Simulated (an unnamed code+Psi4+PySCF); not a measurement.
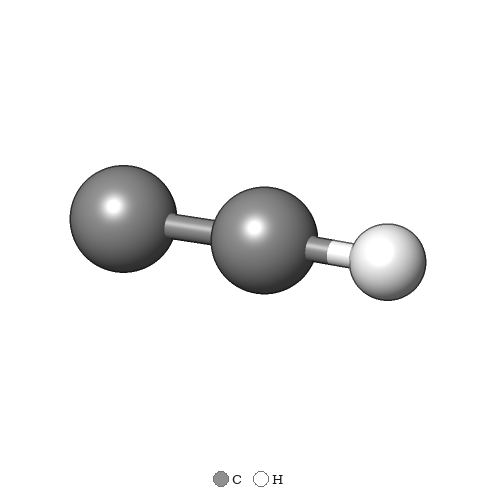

Simulated data, not a measurement (program: the unnamed code+Psi4+PySCF).

A ball-and-stick model of a molecule. Every bond is drawn as one stick, whatever its order.

State: neutral, doublet. Geometry: a fixed input geometry, not necessarily a minimum.

What does the picture show?

The molecule is C2H. It is an open-shell species. All atoms lie on one line. Coordination: 1 C linear.
